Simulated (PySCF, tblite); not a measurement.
**C₂H₁₀GeOSi₂: geometry, infrared bands and NMR shifts**

Wanted: the infrared bands and NMR shifts of C₂H₁₀GeOSi₂ (`[SiH3][SiH2][C@@H]1C[O][GeH2]1`), by calculation.

Computed with tblite 0.8.0 and PySCF 2.14.0, with density-fitted response routines of our own, on a single molecule in the gas phase. Atoms are numbered from 0 throughout.

### 1 Starting geometry

16 atoms, charge 0, multiplicity 1; geometry from: force field or distance geometry start.

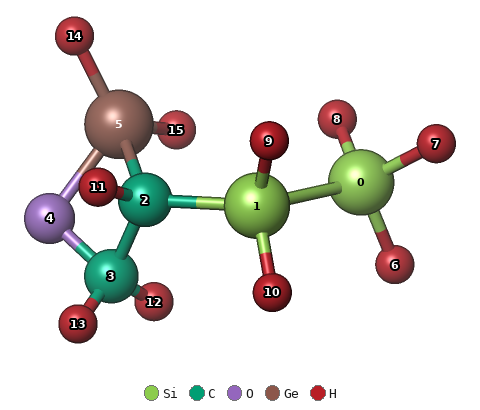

The starting geometry (silicon green, carbon teal, oxygen purple, germanium brown, hydrogen red), atoms numbered; sticks join atoms by distance.

### 2 Geometry optimisation with GFN2-xTB

What the job is given:

```
{"job": {"kind": "relax", "xc": "GFN2-xTB", "basis": "xTB"}, "charge": 0, "multiplicity": 1}
Si     2.333200     0.213300    -0.322300
Si     0.765300    -0.924300     0.747600
C     -0.944800    -0.354700     0.509600
C     -1.619400    -0.683000    -0.805500
O     -2.477500     0.394800    -0.556900
Ge    -1.266200     1.503200     0.165300
H      2.682100    -0.392200    -1.626400
H      3.567800     0.123100     0.494000
H      2.041700     1.638600    -0.453600
H      1.105000    -0.889100     2.195300
H      0.870600    -2.328700     0.322100
H     -1.609600    -0.706200     1.347100
H     -1.044000    -0.524500    -1.702400
H     -2.183700    -1.629700    -0.723100
H     -1.779800     2.382700     1.318700
H     -0.448200     2.185700    -0.920900
```

Started as:

```sh
OMP_NUM_THREADS=1 python probes_run.py task.json out
```

The driver reads the jobs from task.json and runs them one after another.

What it wrote:

```text
step      E/eV     max force
  0    -510.06818    5.285
  1    -510.63676    2.253
  2    -510.90028    0.983
  3    -511.00032    0.692
  4    -511.07142    0.627
  5    -511.11051    0.471
  6    -511.14908    0.504
  7    -511.18402    0.458
  8    -511.21448    0.454
  9    -511.24097    0.351
 10    -511.26269    0.340
 11    -511.27844    0.352
 12    -511.29025    0.280
 13    -511.29929    0.251
 14    -511.30714    0.212
 15    -511.31660    0.285
 16    -511.32690    0.280
 17    -511.33642    0.312
 18    -511.34406    0.275
 19    -511.35050    0.203
 20    -511.35771    0.253
 21    -511.36614    0.268
 22    -511.37472    0.254
 23    -511.38235    0.208
 24    -511.38854    0.203
 25    -511.39429    0.208
 26    -511.40080    0.246
 27    -511.40707    0.225
 28    -511.41169    0.153
 29    -511.41514    0.156
 30    -511.41879    0.226
 31    -511.42396    0.263
 32    -511.43048    0.226
 33    -511.43597    0.174
 34    -511.43928    0.131
 35    -511.44091    0.157
 36    -511.44295    0.138
 37    -511.44544    0.124
 38    -511.44910    0.122
 39    -511.45145    0.124
 40    -511.45318    0.098
 41    -511.45428    0.071
 42    -511.45487    0.060
 43    -511.45533    0.059
 44    -511.45588    0.073
 45    -511.45652    0.080
 46    -511.45724    0.075
 47    -511.45800    0.075
 48    -511.45875    0.074
 49    -511.45954    0.072
 50    -511.46036    0.076
 51    -511.46133    0.074
 52    -511.46230    0.084
 53    -511.46330    0.080
 54    -511.46428    0.078
 55    -511.46545    0.107
 56    -511.46659    0.095
 57    -511.46771    0.068
 58    -511.46850    0.079
 59    -511.46937    0.067
 60    -511.47059    0.116
 61    -511.47226    0.131
 62    -511.47360    0.079
 63    -511.47432    0.062
 64    -511.47473    0.051
 65    -511.47521    0.086
 66    -511.47591    0.088
 67    -511.47711    0.062
 68    -511.47787    0.074
 69    -511.47864    0.076
 70    -511.47942    0.075
 71    -511.48032    0.070
 72    -511.48123    0.062
 73    -511.48202    0.064
 74    -511.48260    0.044
 75    -511.48304    0.045
 76    -511.48346    0.054
 77    -511.48396    0.054
 78    -511.48464    0.063
 79    -511.48555    0.075
 80    -511.48642    0.062
 81    -511.48720    0.077
 82    -511.48775    0.056
 83    -511.48829    0.046
 84    -511.48866    0.052
 85    -511.48987    0.082
 86    -511.49119    0.091
 87    -511.49257    0.071
 88    -511.49343    0.066
 89    -511.49395    0.059
 90    -511.49441    0.057
 91    -511.49515    0.052
 92    -511.49634    0.068
 93    -511.49785    0.083
 94    -511.49924    0.110
 95    -511.50030    0.081
 96    -511.50096    0.045
 97    -511.50118    0.039
 98    -511.50149    0.044
 99    -511.50191    0.074
100    -511.50257    0.089
101    -511.50323    0.067
102    -511.50364    0.037
103    -511.50384    0.032
104    -511.50398    0.028
105    -511.50413    0.026
106    -511.50430    0.031
107    -511.50448    0.033
108    -511.50470    0.046
109    -511.50497    0.046
110    -511.50522    0.031
111    -511.50541    0.038
112    -511.50556    0.033
113    -511.50569    0.035
114    -511.50579    0.023
115    -511.50585    0.012
116    -511.50588    0.014
117    -511.50591    0.020
118    -511.50596    0.024
119    -511.50603    0.024
120    -511.50610    0.018
121    -511.50614    0.016
122    -511.50616    0.011
123    -511.50618    0.011
124    -511.50620    0.011
125    -511.50623    0.015
126    -511.50626    0.018
127    -511.50630    0.019
128    -511.50634    0.013
129    -511.50636    0.010
130    -511.50638    0.010
131    -511.50639    0.009
```

Hardware: 1 thread of Arm Neoverse V1, shared host.

Relaxation path: (not every step is listed)

| step | energy from step 0 (eV) | largest force (eV/Å) |
| --- | --- | --- |
| 0 | 0.0000 | 5.2847 |
| 1 | -0.5686 | 2.2532 |
| 2 | -0.8321 | 0.9827 |
| 3 | -0.9321 | 0.6925 |
| 4 | -1.0032 | 0.6270 |
| 5 | -1.0423 | 0.4713 |
| 6 | -1.0809 | 0.5039 |
| 7 | -1.1158 | 0.4582 |
| 8 | -1.1463 | 0.4543 |
| 19 | -1.2823 | 0.2030 |
| 30 | -1.3506 | 0.2257 |
| 41 | -1.3861 | 0.0707 |
| 52 | -1.3941 | 0.0845 |
| 63 | -1.4061 | 0.0624 |
| 74 | -1.4144 | 0.0445 |
| 85 | -1.4217 | 0.0818 |
| 96 | -1.4328 | 0.0450 |
| 107 | -1.4363 | 0.0327 |
| 118 | -1.4378 | 0.0245 |
| 126 | -1.4381 | 0.0184 |
| 127 | -1.4381 | 0.0188 |
| 128 | -1.4382 | 0.0127 |
| 129 | -1.4382 | 0.0100 |
| 130 | -1.4382 | 0.0102 |
| 131 | -1.4382 | 0.0089 |

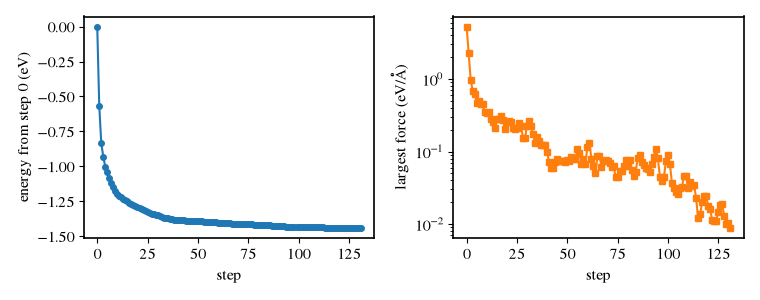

Energy and largest force along the relaxation.

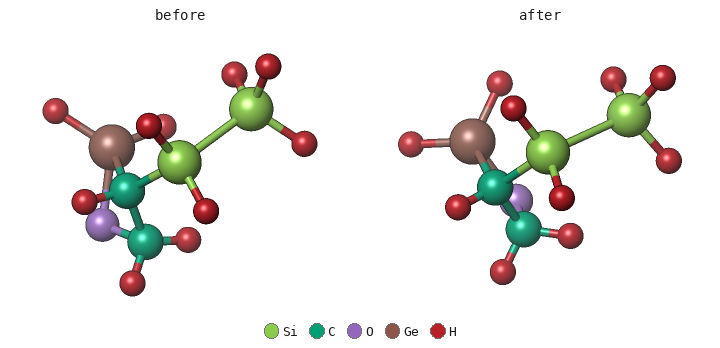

Before and after, at one scale.

Close pairs (by a distance rule), those that changed most:

| bond | before (Å) | after (Å) | change (Å) |
| --- | --- | --- | --- |
| Si0–Si1 | 2.213 | 2.316 | +0.103 |
| Si1–C2 | 1.818 | 1.901 | +0.083 |
| C2–Ge5 | 1.917 | 1.991 | +0.074 |
| C2–H11 | 1.126 | 1.090 | -0.035 |
| C3–O4 | 1.400 | 1.426 | +0.026 |
| C2–C3 | 1.514 | 1.535 | +0.021 |
| C3–H12 | 1.077 | 1.095 | +0.018 |
| Si0–H7 | 1.483 | 1.466 | -0.017 |

The next job starts from the end point, and lists it.

### 3 Vibrational analysis with GFN2-xTB

What the job is given:

```
{"job": {"kind": "ir", "xc": "GFN2-xTB", "basis": "xTB"}, "charge": 0, "multiplicity": 1}
Si     2.268792     0.086650    -0.576211
Si     0.849768    -0.923977     0.949950
C     -0.962114    -0.444341     0.631262
C     -1.400066    -0.563462    -0.834952
O     -1.650270     0.786543    -1.221394
Ge    -1.378413     1.491544     0.423609
H      2.180964    -0.509532    -1.913167
H      3.665173    -0.061721    -0.155246
H      2.015322     1.524233    -0.720508
H      1.112850    -0.564239     2.354983
H      0.878959    -2.397749     0.902303
H     -1.643801    -0.960706     1.307470
H     -0.631332    -0.984253    -1.491561
H     -2.309288    -1.157876    -0.958944
H     -2.675623     2.101002     0.946849
H     -0.328520     2.586828     0.344148
```

What it wrote:

```text
mode    cm-1     km/mol
  1     -43.0      0.27
  2      56.7      3.26
  3      67.1      1.15
  4     114.8      3.82
  5     140.5      0.33
  6     263.6      8.59
  7     356.6     15.76
  8     380.9     17.02
  9     403.9     74.47
 10     440.3     54.91
 11     459.6      7.46
 12     474.2      1.99
 13     516.1     35.04
 14     537.9     22.27
 15     595.4    100.53
 16     604.7     74.20
 17     628.8     85.07
 18     692.7    680.41
 19     777.2    404.61
 20     797.6     59.95
 21     803.0    105.43
 22     809.6     28.62
 23     816.3    155.59
 24     823.5    321.81
 25     971.7     41.56
 26    1004.7      5.59
 27    1014.8     51.91
 28    1053.7     69.13
 29    1160.0      2.18
 30    1209.4      7.33
 31    1295.0     14.81
 32    1511.7      2.30
 33    1783.1    339.89
 34    1866.1    635.48
 35    2152.5    326.64
 36    2162.9    147.26
 37    2222.6    348.73
 38    2229.4    375.60
 39    2236.2    251.77
 40    2902.3     68.87
 41    2933.9     36.30
 42    2945.8     73.57
```

Hardware: 1 thread of Arm Neoverse V1, shared host.

Which atoms move in the most intense modes:

| cm⁻¹ | km/mol | atoms |
| --- | --- | --- |
| 693 | 680.4 | H10 24 %, Si1 18 %, H9 16 %, C2 14 % |
| 777 | 404.6 | H9 23 %, H10 22 %, H8 18 %, H6 16 % |
| 824 | 321.8 | H15 30 %, H14 30 %, H7 13 %, H8 11 % |
| 1783 | 339.9 | H14 74 %, H15 25 % |
| 1866 | 635.5 | H15 74 %, H14 25 % |
| 2152 | 326.6 | H10 70 %, H9 24 % |
| 2223 | 348.7 | H8 95 % |
| 2229 | 375.6 | H6 89 % |

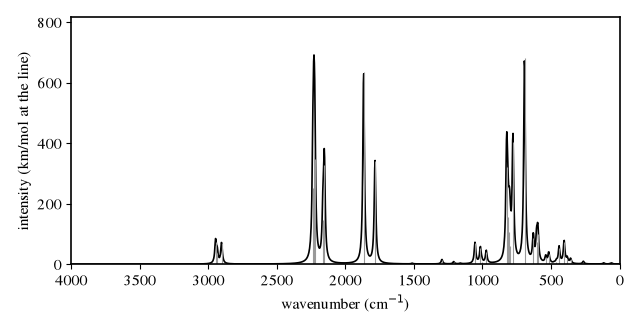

The infrared spectrum from these modes, unscaled. Lines are broadened to a width of 14 cm⁻¹ (Lorentzian).

### 4 Nuclear shieldings: PBE0/pcSseg-1

Settings changed since step 3:

```diff
@@ -1,2 +1,2 @@
-{"job": {"kind": "ir", "xc": "GFN2-xTB", "basis": "xTB"}, "charge": 0, "multiplicity": 1}
+{"job": {"kind": "nmr", "xc": "PBE0", "basis": "pcSseg-1"}, "charge": 0, "multiplicity": 1}
 Si     2.268792     0.086650    -0.576211
```

Method: GIAO PBE0/pcSseg-1 NMR shielding, non-relativistic, gas phase.

What it wrote:

```text
coarse grid: 60504 points
cycle   1  E = -2812.3068846047  dE = -2.076e-01  |g| = 1.143e+00  |ddm| = 3.686e+00
cycle   2  E = -2811.8880106795  dE =  4.189e-01  |g| = 1.814e+00  |ddm| = 2.369e+00
cycle   3  E = -2812.4452961954  dE = -5.573e-01  |g| = 3.248e-01  |ddm| = 1.969e+00
cycle   4  E = -2812.4632326599  dE = -1.794e-02  |g| = 9.290e-02  |ddm| = 2.827e-01
cycle   5  E = -2812.4642204693  dE = -9.878e-04  |g| = 2.636e-02  |ddm| = 8.624e-02
cycle   6  E = -2812.4643929177  dE = -1.724e-04  |g| = 8.396e-03  |ddm| = 3.458e-02
cycle   7  E = -2812.4644089023  dE = -1.598e-05  |g| = 1.144e-03  |ddm| = 8.202e-03
cycle   8  E = -2812.4644092338  dE = -3.315e-07  |g| = 3.163e-04  |ddm| = 2.003e-03
final grid: 124240 points
cycle   9  E = -2812.4644534944  dE = -3.381e-08  |g| = 3.295e-04  |ddm| = 1.540e-03
cycle  10  E = -2812.4644534903  dE =  4.164e-09  |g| = 3.741e-04  |ddm| = 8.171e-04
cycle  11  E = -2812.4644535246  dE = -3.428e-08  |g| = 3.833e-05  |ddm| = 3.852e-04
cycle  12  E = -2812.4644535249  dE = -3.120e-10  |g| = 8.104e-06  |ddm| = 4.779e-05
converged SCF energy = -2812.4644535249

GIAO shielding tensors (ppm)
atom      isotropic    diamagn.    paramagn.     s11        s22        s33       span
  0 Si     473.993     880.164    -406.171    470.369    472.983    478.627      8.257
  1 Si     424.300     880.033    -455.733    389.691    417.708    465.500     75.809
  2 C      163.165     255.410     -92.246    113.673    171.357    204.463     90.790
  3 C      109.517     245.370    -135.853     75.233     95.469    157.848     82.615
  4 O      292.434     402.380    -109.946    209.425    291.266    376.612    167.188
  5 Ge    1275.946    2757.173   -1481.227   1179.564   1195.167   1453.108    273.544
  6 H       27.966      29.085      -1.119     24.434     25.962     33.502      9.069
  7 H       28.240      28.478      -0.237     24.835     25.458     34.429      9.594
  8 H       27.772      29.584      -1.812     23.599     27.235     32.482      8.883
  9 H       27.605      29.113      -1.509     23.660     25.773     33.381      9.721
 10 H       27.462      28.977      -1.515     23.205     25.666     33.514     10.309
 11 H       28.692      31.556      -2.864     24.493     27.715     33.868      9.375
 12 H       27.248      31.390      -4.142     23.551     27.341     30.851      7.300
 13 H       26.588      29.833      -3.245     22.718     25.659     31.387      8.669
 14 H       25.368      28.414      -3.046     19.276     20.573     36.255     16.980
 15 H       25.524      29.164      -3.640     19.377     22.327     34.869     15.491
```

Run time: 35 s. Hardware: 1 thread of Arm Neoverse V1, shared host; peak memory 1 GiB.

Shifts follow as δ = σ(reference) − σ, with reference shieldings (ppm) from runs at the same level and on the same kind of geometry: 1H TMS 31.72, 13C TMS 186.9, 29Si TMS 349.2, 17O H2O 336.1, 73Ge GeMe4 1331. The references are single molecules in the gas phase, so shifts against H2O, NH3, PH3, H3PO4 or CFCl3 are not on the usual liquid scales and can be off by tens of ppm. Atoms listed in one row are averaged.

| atoms | environment | σ (ppm) | δ (ppm) |
| --- | --- | --- | --- |
| C3 | sp3 CH2 bonded to O | 109.5 | 77.4 |
| C2 | sp3 CH bonded to Ge and Si | 163.2 | 23.8 |
| H14 | hydrogen on a germanium bonded to C, O, in a 4-membered ring | 25.37 | 6.35 |
| H15 | hydrogen on a germanium bonded to C, O, in a 4-membered ring | 25.52 | 6.19 |
| H13 | hydrogen on an sp3 CH2 bonded to O | 26.59 | 5.13 |
| H12 | hydrogen on an sp3 CH2 bonded to O | 27.25 | 4.47 |
| H10 | hydrogen on a silicon bonded to C, Si | 27.46 | 4.26 |
| H9 | hydrogen on a silicon bonded to C, Si | 27.60 | 4.11 |
| H6, H7, H8 | hydrogen on a silicon bonded to Si | 27.99 | 3.72 |
| H11 | hydrogen on an sp3 CH bonded to Ge and Si | 28.69 | 3.03 |
| Si1 | silicon bonded to C, Si, 2 H | 424.3 | -75.1 |
| Si0 | silicon bonded to Si, 3 H | 474.0 | -124.8 |
| O4 | oxygen bonded to C, Ge, in a 4-membered ring | 292.4 | 43.6 |
| Ge5 | germanium bonded to C, O, 2 H, in a 4-membered ring | 1276 | 55 |

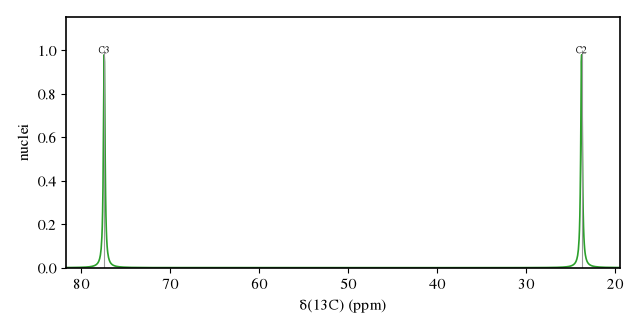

13C lines at the computed shifts, without couplings. Lines are broadened to a width of 0.21 ppm (Lorentzian).

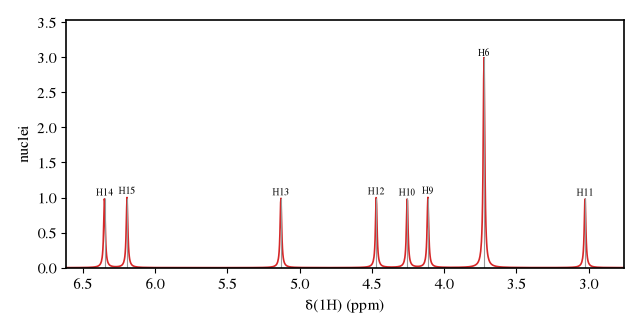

1H lines at the computed shifts, without couplings. Lines are broadened to a width of 0.01 ppm (Lorentzian).

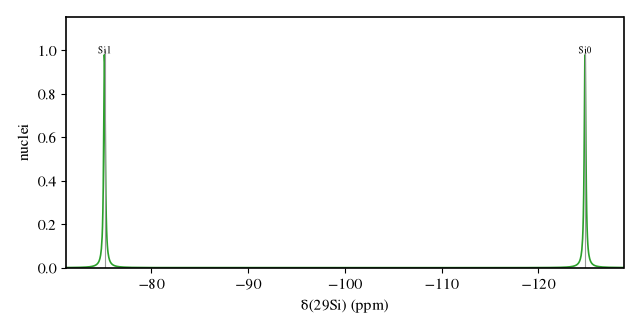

29Si lines at the computed shifts, without couplings. Lines are broadened to a width of 0.20 ppm (Lorentzian).

Charges from the same density, by scheme (e):

| atoms | Mulliken | IAO | Hirshfeld | ESP fit |
| --- | --- | --- | --- | --- |
| Si0 | 0.18 | 0.27 | 0.22 | 0.12 |
| Si1 | 0.34 | 0.45 | 0.23 | 0.27 |
| C2 | -0.81 | -0.62 | -0.19 | -0.47 |
| C3 | 0.18 | -0.04 | -0.01 | 0.15 |
| O4 | -0.68 | -0.65 | -0.28 | -0.49 |
| Ge5 | 0.64 | 0.83 | 0.42 | 0.59 |

IAO charges:

Si0 0.27; Si1 0.45; C2 -0.62; C3 -0.04; O4 -0.65; Ge5 0.83; H6 -0.09; H7 -0.09; H8 -0.09; H9 -0.10; H10 -0.10; H11 0.16; H12 0.12; H13 0.14; H14 -0.10; H15 -0.10

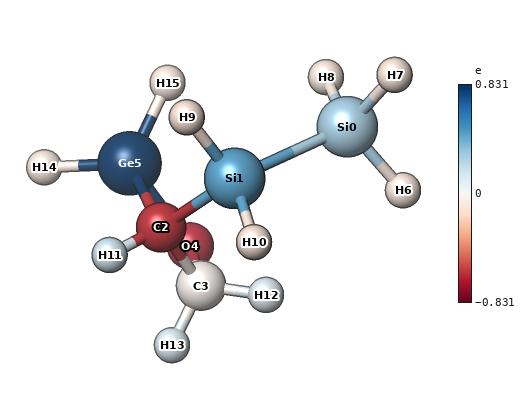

IAO charges, as colours on the atoms.

Mayer bond orders: Si0–Si1 0.92, Si1–C2 0.86, C2–C3 0.93, C3–O4 0.92, O4–Ge5 0.85, Ge5–C2 0.94.

Ring of atoms C2, C3, O4, Ge5: NICS(0) -0.8, NICS(1) 0.8, NICS(1)zz 3.5 ppm (means of both faces).

### 5 Summary of results

| quantity | value |
| --- | --- |
| strongest single infrared mode (GFN2-xTB) | 693 cm⁻¹, 680 km/mol |
| zero-point energy (GFN2-xTB) | 63.2 kcal/mol |
| 13C shifts against TMS (PBE0/pcSseg-1) | 77.4, 23.8 ppm |
| 1H shifts against TMS (PBE0/pcSseg-1, means over atoms taken as alike) | 6.35, 6.19, 5.13, 4.47, 4.26, 4.11, 3.72, 3.03 ppm |
| 29Si shifts against TMS (PBE0/pcSseg-1) | -75.1, -124.8 ppm |
| 17O shifts against H2O (PBE0/pcSseg-1) | 43.6 ppm |
| 73Ge shifts against GeMe4 (PBE0/pcSseg-1) | 55 ppm |

**Reading.** Over 131 steps the energy fell by 1.438 eV; of the close pairs, Si0–Si1 changed most, 2.213 to 2.316 Å. The lowest mode is imaginary (43i cm⁻¹), so the xTB geometry is not a minimum. The strongest single mode, at 693 cm⁻¹, has its largest shares on H10, Si1, H9 and C2 (the list is cut at 4 atoms). GFN2-xTB is a fitted tight-binding method: band positions and strengths are rough. Its intensities can rank the bands wrongly. At PBE0/pcSseg-1: Shielding is most anisotropic at Ge5 (span 274 ppm, paramagnetic term -1481 ppm). Spin-orbit coupling is left out, which matters for shieldings and couplings at and beside the heavy atoms.
